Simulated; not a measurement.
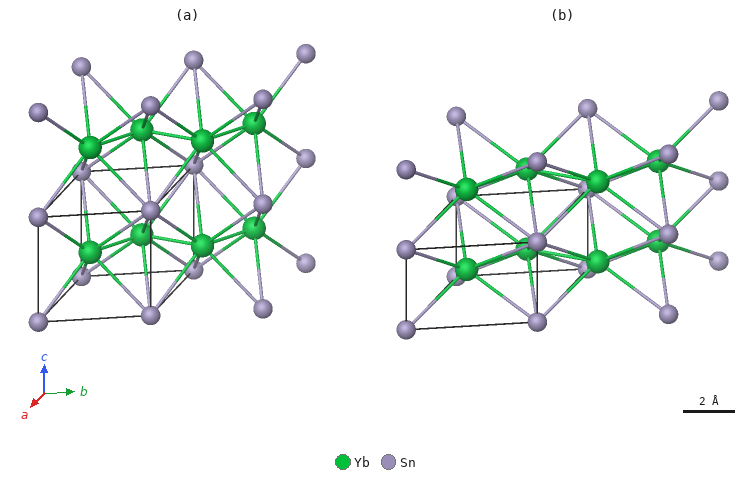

The structure of a crystal of Yb2Sn (a generated structure, set up in P6/mmm) (coarse preliminary run) before (left) and after (right) a relaxation, at one scale.

The picture is a ball-and-stick view of the cell of the calculation, repeated 1 × 2 × 2 with one cell outlined, seen from a free direction.

The calculation used an electronic-structure code, DFT PBE, scalar-relativistic, plane waves, PAW.

The input:
```yaml
crystal:
  lattice:
    - [4.4509997, 0.0, 0.0]
    - [-2.22549985, 3.85467881, 0.0]
    - [0.0, 0.0, 4.57071203]
  atoms:
    - { symbol: Yb, position: [0.66666667, 0.33333333, 0.5] }
    - { symbol: Yb, position: [0.33333333, 0.66666667, 0.5] }
    - { symbol: Sn, position: [0.0, 0.0, 0.0] }
basis:
  ecutwfc: 420
kpoints:
  mp_grid: { grid: [6, 6, 4] }
hamiltonian:
  xc: pbe
scf:
  occupations: { method: gaussian, width: 0.1 }
  lower_state_search: "off"
output:
  forces: true
  stress: true
  eigenvalues: true
relax:
  adjacent_minimum: "off"
  f_tol: 0.04
  max_steps: 70
  cell: { stress_tol: 0.4 }
```

Launched with:
```bash
dft run input.yaml --threads 1 --pin off --max-ram 2560MiB --backend cpu --events-out ev --progress --plain --runs-dir out
```

Summarise the run.

No atom moves by more than 0.005 Å relative to the cell. The volume changes by +4.3 %, with a = b 4.451 → 5.201 Å (+16.9 %), c 4.571 → 3.492 Å (−23.6 %). Some distances before and after: Yb1–Yb1 4.571 → 3.492 Å, Yb1–Yb2 2.570 → 3.003 Å, Yb1–Sn3 3.439 → 3.474 Å. The space group stays P6/mmm (No. 191). Over 7 accepted moves (9 points after the start) the energy falls by 829 meV per atom. All forces vanish by symmetry, so only the cell relaxes. Pressure: 5.09 GPa at the start and −0.01 GPa at the end. At 2 points the geometry stayed and the basis and grid were re-selected for the new cell (energy shift of 5.2 meV per atom at most each time).

Limits of the set-up: 4f states are treated without a Hubbard U.

The PBE cell relaxation behind this (3 atoms in its input) took 87 s on one thread of Intel Xeon at 2.5 GHz (Skylake/Cascade Lake), with a peak memory of 0.42 GiB. The host was shared, and the program was a development build.
